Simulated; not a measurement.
**3-layer 1T-ZnBr2 (AA) in a perpendicular field**

Wanted: the out-of-plane response of the 3-layer 1T-ZnBr2 (AA). A positive field points along +c.

Main program and level: unnamed code; plane-wave DFT, LDA, built-in PAW, in the first sound run; inputs show where later runs differ.

### 1. Set-up

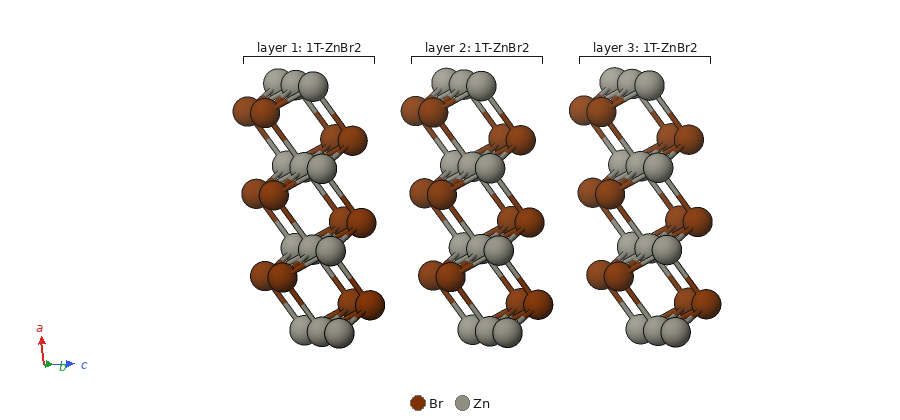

The cell as given, from the side, with the c axis across the page (bromine brown, zinc grey). 3×2×1 cells are drawn. Some periodic images of atoms are drawn too.

The cell holds 9 atoms: 6 Br and 3 Zn. Cell: a = 3.315 Å, b = 3.315 Å, c = 60.780 Å, α = 90.0°, β = 90.0°, γ = 120.0°. Regions: layer 1: 1T-ZnBr2, 3 atoms (2 Br and 1 Zn); layer 2: 1T-ZnBr2, 3 atoms (2 Br and 1 Zn); layer 3: 1T-ZnBr2, 3 atoms (2 Br and 1 Zn). Vacuum lies along c.

### 2. Relaxing the slab

The starting cell is a guess, so the in-plane lattice and the atoms are relaxed first, with the slab cut off from its images along the normal.

The input, input.yaml:

```yaml
crystal:
  lattice:
    - [3.314594, 0.0, 0.0]
    - [-1.657297, 2.8705226072, 0.0]
    - [0.0, 0.0, 60.7798983108]
  atoms:
    - { symbol: Br, position: [0.6666666667, 0.3333333333, 0.3775919447] }
    - { symbol: Zn, position: [0.0, 0.0, 0.4008449679] }
    - { symbol: Br, position: [0.3333333333, 0.6666666667, 0.424097991] }
    - { symbol: Br, position: [0.6666666667, 0.3333333333, 0.4767469768] }
    - { symbol: Zn, position: [0.0, 0.0, 0.5] }
    - { symbol: Br, position: [0.3333333333, 0.6666666667, 0.5232530232] }
    - { symbol: Br, position: [0.6666666667, 0.3333333333, 0.575902009] }
    - { symbol: Zn, position: [0.0, 0.0, 0.5991550321] }
    - { symbol: Br, position: [0.3333333333, 0.6666666667, 0.6224080553] }
  periodic: [true, true, false]
kpoints:
  mp_grid: { grid: [12, 12, 1] }
hamiltonian:
  xc: lda
scf:
  occupations: { method: fermi_dirac, width: 0.05 }
  convergence: { dr2_threshold: 1.0e-09 }
relax:
  f_tol: 0.004
  max_steps: 90
  cell: {}
output:
  write_potential: true
  write_density: true
  volumetric_format: npy
```

Command:

```sh
$ dft run input.yaml --threads 4 --pin off --max-ram 12288MiB --backend cpu --events-out ev --progress --plain --runs-dir out
```

Numbers of over 12 decimals in the logs are rounded to 6 here.

Output:

```text
Warning: relax.cell: scf.convergence.dr2_threshold = 1e-9 eV is looser than the 1.45393605907e-10 eV advised for a relaxation that steers and ends on the stress (1e-10 eV for each atom of the cell: 9, times the square of relax.cell.stress_2d_tol = 0.05 N/m over 24.9 Å (the atoms' height at the walk's start and 5 Å past either face), 2.010e-2 GPa, over a crystal's default 0.05). What an SCF threshold leaves in a stress goes as its square root, and in the free energy as the threshold itself, and one threshold admits the most on a small cell: [figures from the program's tests cut] Set scf.convergence.dr2_threshold to 1.45393605907e-10 eV or tighter. [rest of the remark cut]
Engine: dft, x86_64-unknown-linux-gnu
Pseudopotentials: kind: paw
Pseudopotential: Br, paw, valence charge 7, recommended cutoff 420 eV (normal), Br.paw
Pseudopotential: Zn, paw, valence charge 12, recommended cutoff 420 eV (normal), Zn.paw
Functional definition: SPW92
  exchange = slater_x
  correlation = pw_c
Crystal: 9 atoms, lattice volume = 578.297 Å³
Basis set: ecut = 420 eV, 11495 PW (Γ)
Bands: 48, of which v1, the nominal top of the filled ones, is band 39 counted from 1 (38 counted from 0)
Symmetry: 12 space group operations
Space group: P-3m1 (ITA 164), of the structure as read, at distance tolerance 8.3e-5 Å
k-points: 19 of 144
Non-local potential: Br, projectors of the file, l = 0: 2, l = 1: 2, l = 2: 2
Non-local potential: Zn, projectors of the file, l = 0: 2, l = 1: 2, l = 2: 3, l = 3: 1
PAW form: soft (Blöchl's): semilocal exchange-correlation on the pseudo side does not see the compensation charge
PAW frozen core: Br, regenerated for the run's functional, and the local potential with it (the file was generated under x = pbe(κ = 0.804, μ = 0.219515), c = pbe(β = 0.066725))
PAW frozen core: Zn, regenerated for the run's functional, and the local potential with it (the file was generated under x = pbe(κ = 0.804, μ = 0.219515), c = pbe(β = 0.066725))
PAW one-centre angular grid: Br, 110 points (default); XC on 64 Gauss nodes
PAW one-centre angular grid: Zn, 590 points (default); XC on 64 Gauss nodes
Initial density: superposition of atomic densities (neutral atoms: chi_scale 0, normalization atom), corrected by the library's trained network
Initial wavefunctions: pseudopotential atomic-orbital guess
Functional: x = slater, c = lda
SCF iter   1: F=—  HF=-25906.326355 eV  |F-HF|=—  |Δ(HF+E_count)|=         —  Δρ=3.75e-3  dr2=3.66e-2  ethr=1.77e-3  ⟨swp⟩=20.6  Hψ=8052  notcnv=0  defer=13
preconditioner: auto → Resta (q_TF=auto, 1.954 Å⁻¹)  ε∞=2.2  [insulator: Δε(μ)=3.019 eV  Ē_g=12.252 eV  σ=0.050 eV  W_gap=1.00  n_scr=36 (ndim 8)  ℏωp=13.6 eV  f_vac=0.693  D(μ)=0.00/eV (n_scr^D=0)  ε∞_Penn≈2.2  vacuum switching on, ρ_ref=1.1e-2 e/Å³]
SCF iter   2: F=—  HF=-25906.320337 eV  |F-HF|=—  |Δ(HF+E_count)|=   6.02e-3  Δρ=1.27e-3  dr2=6.16e-3  ethr=4.69e-5  ⟨swp⟩=3.3  Hψ=2598  notcnv=0  defer=57
SCF iter   3: F=—  HF=-25906.319110 eV  |F-HF|=—  |Δ(HF+E_count)|=   1.23e-3  Δρ=9.99e-4  dr2=2.74e-3  ethr=7.90e-6  ⟨swp⟩=2.9  Hψ=1892  notcnv=0  defer=57
SCF iter   4: F=—  HF=-25906.318612 eV  |F-HF|=—  |Δ(HF+E_count)|=   4.97e-4  Δρ=1.03e-4  dr2=3.55e-5  ethr=3.51e-6  ⟨swp⟩=2.9  Hψ=1911  notcnv=0  defer=57
SCF iter   5: F=—  HF=-25906.318595 eV  |F-HF|=—  |Δ(HF+E_count)|=   1.73e-5  Δρ=2.43e-5  dr2=3.58e-6  ethr=4.55e-8  ⟨swp⟩=3.5  Hψ=2396  notcnv=0  defer=57
SCF iter   6: F=—  HF=-25906.318618 eV  |F-HF|=—  |Δ(HF+E_count)|=   2.27e-5  Δρ=1.17e-5  dr2=1.94e-6  ethr=4.59e-9  ⟨swp⟩=2.8  Hψ=1954  notcnv=0  defer=58
SCF iter   7: F=—  HF=-25906.318618 eV  |F-HF|=—  |Δ(HF+E_count)|=   2.55e-7  Δρ=3.93e-6  dr2=1.98e-7  ethr=2.49e-9  ⟨swp⟩=3.3  Hψ=1759  notcnv=0  defer=58
SCF iter   8: F=—  HF=-25906.318617 eV  |F-HF|=—  |Δ(HF+E_count)|=   3.37e-8  Δρ=1.09e-6  dr2=6.37e-9  ethr=2.53e-10  ⟨swp⟩=3.3  Hψ=2000  notcnv=0  defer=58
SCF iter   9: F=-25906.318617 eV  HF=-25906.318617 eV  |F-HF|=8.80e-10  |Δ(HF+E_count)|=   1.55e-9  Δρ=3.99e-7  dr2=6.69e-10  ethr=1.28e-12  ⟨swp⟩=12.8  Hψ=9114  notcnv=0
SCF 1 converged in 9 iterations: F = -25906.318617 eV  dr2 = 6.69e-10
  greatest PAW one-centre occupation: 0.991 electrons in one spin orbital (limit 2), on the Zn atom at site 7 (counted from 0), in its partial waves of l = 2
relax step   1: F+E_penalty+E_count = -25906.31861748 eV  Δ(F+E_penalty+E_count) = +0.000e0 eV  max|allowed force component| = 2.100e0 eV/Å  Δτ_max = 0.0000 Å  P = +44.715 N/m  Ω = 578.297 Å³  fix = [c, alpha, beta]  reactions: c +0.000 N/m  (9 SCF iters, accepted)
Crystal: 9 atoms, lattice volume = 635.986 Å³
Basis set: ecut = 420 eV, 12377 PW (Γ)
Initial density: handed on by an earlier stage of this run
Initial wavefunctions: those handed on with the density
iter 1 solved again at ethr=8.42e-5 eV; its pass at ethr=3.10e-3 eV (dr2=6.57e-2 eV) is discarded
SCF iter   1: F=—  HF=-25908.484463 eV  |F-HF|=—  |Δ(HF+E_count)|=         —  Δρ=2.55e-3  dr2=6.54e-2  ethr=8.42e-5  ⟨swp⟩=4.3  Hψ=7597  notcnv=0
preconditioner: auto → Resta (q_TF=auto, 1.923 Å⁻¹)  ε∞=2.2  [insulator: Δε(μ)=3.093 eV  Ē_g=11.681 eV  σ=0.050 eV  W_gap=1.00  n_scr=36 (ndim 8)  ℏωp=13.0 eV  f_vac=0.692  D(μ)=0.00/eV (n_scr^D=0)  ε∞_Penn≈2.2  vacuum switching on, ρ_ref=9.9e-3 e/Å³]
SCF iter   2: F=—  HF=-25908.464313 eV  |F-HF|=—  |Δ(HF+E_count)|=   2.01e-2  Δρ=1.16e-3  dr2=7.68e-3  ethr=8.38e-5  ⟨swp⟩=2.7  Hψ=1422  notcnv=0  defer=1
SCF iter   3: F=—  HF=-25908.462879 eV  |F-HF|=—  |Δ(HF+E_count)|=   1.43e-3  Δρ=3.42e-4  dr2=8.45e-4  ethr=9.84e-6  ⟨swp⟩=2.4  Hψ=1849  notcnv=0  defer=1
SCF iter   4: F=—  HF=-25908.462758 eV  |F-HF|=—  |Δ(HF+E_count)|=   1.22e-4  Δρ=2.09e-4  dr2=2.38e-4  ethr=1.08e-6  ⟨swp⟩=2.7  Hψ=2076  notcnv=0  defer=1
SCF iter   5: F=—  HF=-25908.462681 eV  |F-HF|=—  |Δ(HF+E_count)|=   7.66e-5  Δρ=5.12e-5  dr2=1.73e-5  ethr=3.05e-7  ⟨swp⟩=2.2  Hψ=1630  notcnv=0  defer=1
SCF iter   6: F=—  HF=-25908.462679 eV  |F-HF|=—  |Δ(HF+E_count)|=   1.92e-6  Δρ=1.46e-5  dr2=1.65e-6  ethr=2.21e-8  ⟨swp⟩=3.2  Hψ=2283  notcnv=0  defer=1
SCF iter   7: F=—  HF=-25908.462705 eV  |F-HF|=—  |Δ(HF+E_count)|=   2.57e-5  Δρ=7.75e-6  dr2=1.13e-6  ethr=2.12e-9  ⟨swp⟩=2.8  Hψ=1962  notcnv=0  defer=1
SCF iter   8: F=—  HF=-25908.462705 eV  |F-HF|=—  |Δ(HF+E_count)|=   2.25e-7  Δρ=1.64e-6  dr2=1.44e-8  ethr=1.45e-9  ⟨swp⟩=2.8  Hψ=1722  notcnv=0  defer=1
SCF iter   9: F=—  HF=-25908.462705 eV  |F-HF|=—  |Δ(HF+E_count)|=   3.75e-9  Δρ=7.63e-7  dr2=4.66e-9  ethr=1.85e-11  ⟨swp⟩=3.0  Hψ=2317  notcnv=0  defer=1
[...]
relax step   5: F+E_penalty+E_count = -25908.93794201 eV  Δ(F+E_penalty+E_count) = -2.268e-4 eV  max|allowed force component| = 3.126e-3 eV/Å  Δτ_max = 0.0054 Å  P = +0.039 N/m  Ω = 703.553 Å³  energy of the carried Pulay correction = -1.731e-2 eV  fix = [c, alpha, beta]  reactions: c +0.000 N/m  (7 SCF iters, accepted)
[...]
relax step   6: F+E_penalty+E_count = -25908.96201562 eV  Δ(F+E_penalty+E_count) = -2.407e-2 eV  max|allowed force component| = 3.621e-3 eV/Å  Δτ_max = 0.0000 Å  P = +0.337 N/m  Ω = 703.553 Å³  fix = [c, alpha, beta]  reactions: c +0.000 N/m  stress off target by 3.37e-1 N/m on what of the cell is left free  SCF on the basis re-selected at this cell (its energy is not comparable with the rows above)  (7 SCF iters)
[...]
relax step   7: F+E_penalty+E_count = -25908.96228137 eV  Δ(F+E_penalty+E_count) = -2.658e-4 eV  max|allowed force component| = 9.734e-4 eV/Å  Δτ_max = 0.0036 Å  P = +0.044 N/m  Ω = 705.809 Å³  energy of the carried Pulay correction = -1.999e-4 eV  fix = [c, alpha, beta]  reactions: c +0.000 N/m  (7 SCF iters, accepted)
[...]
relax step   8: F+E_penalty+E_count = -25908.96226093 eV  Δ(F+E_penalty+E_count) = +2.044e-5 eV  max|allowed force component| = 8.128e-4 eV/Å  Δτ_max = 0.0058 Å  P = -0.002 N/m  Ω = 706.229 Å³  energy of the carried Pulay correction = -2.374e-4 eV  fix = [c, alpha, beta]  reactions: c -0.000 N/m  (6 SCF iters, accepted)
iter 1 solved again at ethr=1.50e-6 eV; its pass at ethr=3.10e-3 eV (dr2=1.17e-3 eV) is discarded
SCF iter   1: F=—  HF=-25908.960767 eV  |F-HF|=—  |Δ(HF+E_count)|=         —  Δρ=6.88e-5  dr2=7.33e-7  ethr=1.50e-6  ⟨swp⟩=5.2  Hψ=10926  notcnv=0
eigensolver tolerance schedule: the retry pair's looser diagonalisation over-reported the residual by 1596.23 of it (diagonalisation noise at 3.41 of the residual, at the tolerance the schedule requests for it); recorded, not acted on — ethr = c·dr2/N_el stays at c = 1.0e-1
preconditioner: auto → Resta (q_TF=auto, 1.890 Å⁻¹)  ε∞=2.2  [insulator: Δε(μ)=3.281 eV  Ē_g=11.318 eV  σ=0.050 eV  W_gap=1.00  n_scr=36 (ndim 8)  ℏωp=12.3 eV  f_vac=0.692  D(μ)=0.00/eV (n_scr^D=0)  ε∞_Penn≈2.2  vacuum switching on, ρ_ref=9.3e-3 e/Å³]
SCF iter   2: F=—  HF=-25908.961875 eV  |F-HF|=—  |Δ(HF+E_count)|=   1.11e-3  Δρ=3.45e-5  dr2=1.82e-7  ethr=9.40e-10  ⟨swp⟩=4.9  Hψ=3305  notcnv=0
SCF iter   3: F=—  HF=-25908.962487 eV  |F-HF|=—  |Δ(HF+E_count)|=   6.12e-4  Δρ=2.90e-6  dr2=4.21e-8  ethr=2.33e-10  ⟨swp⟩=2.7  Hψ=1773  notcnv=0
SCF iter   4: F=—  HF=-25908.962499 eV  |F-HF|=—  |Δ(HF+E_count)|=   1.15e-5  Δρ=7.65e-7  dr2=1.95e-9  ethr=5.40e-11  ⟨swp⟩=3.0  Hψ=2021  notcnv=0
iter 5 met the thresholds in force, and the SCF goes on: an eigenvalue changes by 3.91 meV, over its tolerance of 1.06 meV (output.eigenvalues, Limitations)
SCF iter   5: F=-25908.962502 eV  HF=-25908.962501 eV  |F-HF|=2.52e-7  |Δ(HF+E_count)|=   2.72e-6  Δρ=2.28e-7  dr2=2.37e-10  ethr=1.28e-12  ⟨swp⟩=21.6  Hψ=8915  notcnv=0
SCF iter   6: F=-25908.962502 eV  HF=-25908.962502 eV  |F-HF|=1.94e-8  |Δ(HF+E_count)|=   2.33e-7  Δρ=6.92e-8  dr2=6.38e-11  ethr=1.00e-12  ⟨swp⟩=7.8  Hψ=6877  notcnv=0
SCF 9 converged in 6 iterations: F = -25908.962502 eV  dr2 = 6.38e-11
relax step   9: F+E_penalty+E_count = -25908.96250162 eV  Δ(F+E_penalty+E_count) = -2.407e-4 eV  max|allowed force component| = 8.608e-4 eV/Å  Δτ_max = 0.0000 Å  P = -0.004 N/m  Ω = 706.229 Å³  fix = [c, alpha, beta]  reactions: c -0.000 N/m  stress off target by 3.70e-3 N/m on what of the cell is left free  SCF on the basis re-selected at this cell (its energy is not comparable with the rows above)  (6 SCF iters)
basis re-selected at this cell: Δ(F+E_penalty+E_count) = -2.407e-4 eV, ΔP = -0.002 N/m vs the last step (what re-selecting the basis moved, of the pressure what is left beyond the Pulay correction that the steps carried, after the strain that the cell walked since its last selection, with what the two solves' SCF thresholds leave and, on support functions, any second-order correction that the steps lacked; it is no m [...]
WARN: The output density's exchange-correlation potential varies sharply where the density is thin. Do not read a vacuum level from v_tot or v_xc, or from such a field of the output density. On a cell that repeats whose density bears no net charge and no dipole along the vacuum's axis use v_es (v_loc + v_h of the components); under efield.dipole_correction with no amplitude use v_es + v_field, which holds any externa [...]
SCF converged after 6 iterations
an eigenvalue changed by more than its tolerance at an iteration that met the thresholds in force, so the SCF went on 1 time: the last check found none over its tolerance
Free energy (F): -25908.962502 eV
Harris-Foulkes:  -25908.962502 eV  (|F-HF|=1.94e-8)
Internal energy: -25908.962502 eV  (E = F + TS)
E sigma→0 (E₀):  -25908.962502 eV
Fermi energy:    -5.329768 eV
--- Per-component energies (eV) ---
  E_band       = -954.868441
  E_kinetic    = 1200.868858
  E_local      = -450206.851907  (includes V_loc(G=0)·N_el)
  E_nonlocal   = 2293.737041
  E_hartree    = 223916.193465
  E_xc         = -1972.078568
  E_vxc        = -787.775860  (∫ρ·V_xc dr)
  E_paw        = -18245.160297  (= ΣΔE_a)
  E_vpaw       = -1287.233519  (= ΣTr[D̂ρ^β])
  E_aug_tail   = -0.001100  (compensation charges beyond the density's cutoff)
  E_ewald      = 217098.419515
  E_core_change = 5.910492  (= ΣΔE_core)
  E_smearing   = -0.000000  (= −TS)
  E_closure    = -0.000000  (closes the sum)
  Σ components = -25908.962502   (vs F -25908.962502, Δ=0.00e0)
--- Forces (eV/Å), atoms counted from 1 ---
  atom   1  Br     0.00000000     0.00000000    -0.00011378
  atom   2  Zn    -0.00000000    -0.00000000     0.00057071
  atom   3  Br    -0.00000000     0.00000000    -0.00055075
  atom   4  Br     0.00000000    -0.00000000     0.00086081
  atom   5  Zn     0.00000000     0.00000000     0.00000000
  atom   6  Br    -0.00000000    -0.00000000    -0.00086081
  atom   7  Br     0.00000000    -0.00000000     0.00055075
  atom   8  Zn     0.00000000     0.00000000    -0.00057071
  atom   9  Br    -0.00000000     0.00000000     0.00011378
  max |Σ_I F_I| component: 3.70e-17 eV/Å
--- 2D stress c σ (N/m, compression-positive) ---
       -0.003700       0.000000      -0.000000
       -0.000000      -0.003700      -0.000000
       -0.000000      -0.000000      -0.000000
  P = ½ c Tr σ = -0.0037 N/m
--- Band table (eV; the first three rows and the last of 19) ---
  k-point 0: bands = [... 35 lower, -7.0681, -7.0681, -7.0295, -7.0295, -3.7159, -3.2726, -2.7375, -1.6868 (-1.6868°), ... 5 higher]
  k-point 1: bands = [... 35 lower, -7.2691, -7.1061, -7.0506, -7.0051, -3.3341, -2.9833, -2.5544, -1.3094 (-1.3094°), ... 5 higher]
  k-point 2: bands = [... 35 lower, -7.3291, -7.1411, -7.0691, -7.0080, -2.6947, -2.5564, -2.3774, -0.9036 (-0.9036°), ... 5 higher]
  k-point 18: bands = [... 35 lower, -7.7800, -7.7800, -7.4895, -7.4895, -3.0671, -2.7409, -2.4152, 0.0367, ... 5 higher]
  ° read free of the cell's end (the report's vacuum.weakly_bound_levels)
--- Relaxed structure (7 steps of the walk, 7 accepted, 2 SCFs on fresh bases) ---
  F+E_penalty+E_count = -25908.96250162 eV   max|allowed force component| = 8.608e-4 eV/Å   (the final SCF, on the basis selected at the relaxed cell)
  cell:  # Å, volume = 706.2286 Å³
    - [3.662919, 0.0, 0]
    - [-1.831460, 3.172181, 0]
    - [0, 0, 60.7798983108]
  atoms:
    - { symbol: Br, position: [0.666667, 0.333333, 0.376445] }
    - { symbol: Zn, position: [0, 0, 0.400397] }
    - { symbol: Br, position: [0.333333, 0.666667, 0.424390] }
    - { symbol: Br, position: [0.666667, 0.333333, 0.476017] }
    - { symbol: Zn, position: [0, 0, 0.5] }
    - { symbol: Br, position: [0.333333, 0.666667, 0.523983] }
    - { symbol: Br, position: [0.666667, 0.333333, 0.575610] }
    - { symbol: Zn, position: [0, 0, 0.599603] }
    - { symbol: Br, position: [0.333333, 0.666667, 0.623555] }
```

Wall time 87 s (4 threads of Intel Xeon Platinum 8259CL at 2.50GHz (Skylake/Cascade Lake), shared host); peak memory 1.6 GiB.

Step by step:

| step | energy less that of the first step (eV) | largest force component (eV/Å) | volume (Å³) |
| --- | --- | --- | --- |
| 1 | 0.0000 | 2.0995 | 578.30 |
| 2 | -2.1441 | 0.5178 | 635.99 |
| 3 | -2.5557 | 0.4308 | 695.08 |
| 4 | -2.6191 | 0.0284 | 702.38 |
| 5 | -2.6193 | 0.0031 | 703.55 |
| 6* | -2.6434 | 0.0036 | 703.55 |
| 7 | -2.6437 | 0.0010 | 705.81 |
| 8 | -2.6436 | 0.0008 | 706.23 |
| 9* | -2.6439 | 0.0009 | 706.23 |

Relaxation steps marked * repeat the geometry before them on a plane-wave basis chosen anew for their cell, so energy and pressure can jump there.

Forces are held to the 12 operations that the run works with; a distortion that breaks them can't arise in this run.

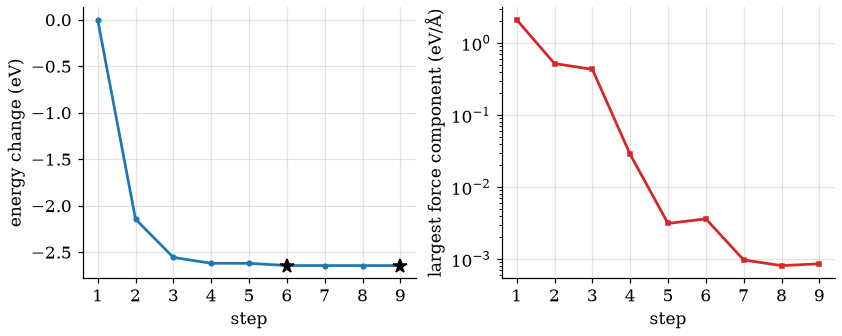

Energy and largest force along the relaxation. Stars mark steps on a basis chosen anew.

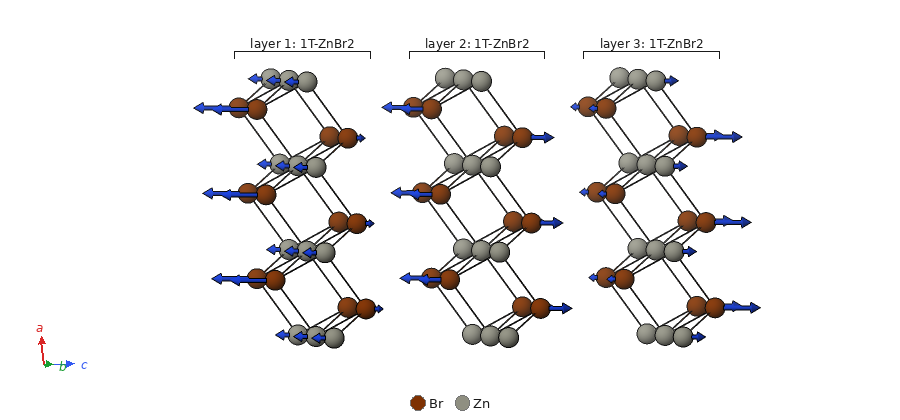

Displacements in the relaxation, exaggerated, measured against the changing cell; the longest in the cell stands for 0.07 Å. 3×2×1 cells are drawn. Some periodic images of atoms are drawn too.

| cell as run | before | after | change |
| --- | --- | --- | --- |
| a (Å) | 3.315 | 3.663 | +10.5 % |
| b (Å) | 3.315 | 3.663 | +10.5 % |

The atoms that moved most (Å, along periodic axes as changes of fractional coordinates times the final cell, across vacuum about the mean position):

| atom | dx | dy | dz | length |
| --- | --- | --- | --- | --- |
| Br9 | 0.000 | 0.000 | 0.070 | 0.070 |
| Br1 | 0.000 | 0.000 | -0.070 | 0.070 |
| Br6 | 0.000 | 0.000 | 0.044 | 0.044 |
| Br4 | 0.000 | 0.000 | -0.044 | 0.044 |
| Zn8 | 0.000 | 0.000 | 0.027 | 0.027 |
| Zn2 | 0.000 | 0.000 | -0.027 | 0.027 |
| Br3 | 0.000 | 0.000 | 0.018 | 0.018 |
| Br7 | 0.000 | 0.000 | -0.018 | 0.018 |

Numbers from this step:

| Quantity | Value |
| --- | --- |
| gap on the k-mesh | 3.281 eV |

The lattice constant a goes from 3.315 to 3.663 Å.

[end of part 1 of 4]

[Logs are printed without paths, hosts, clocks, repeated set-up lines and the standing remarks that a program may print on its own settings, such as how far it seeks lower states.]

[Hosts, paths, dates, database ids (printed as entryN), source tags and the programs' standing remarks are cut or masked in the printed files.]

[Maps of the electrostatic potential energy from the program leave out the sawtooth potential of an applied field or a dipole correction, so their vacuum need not be flat; planar profiles and work functions include it.]
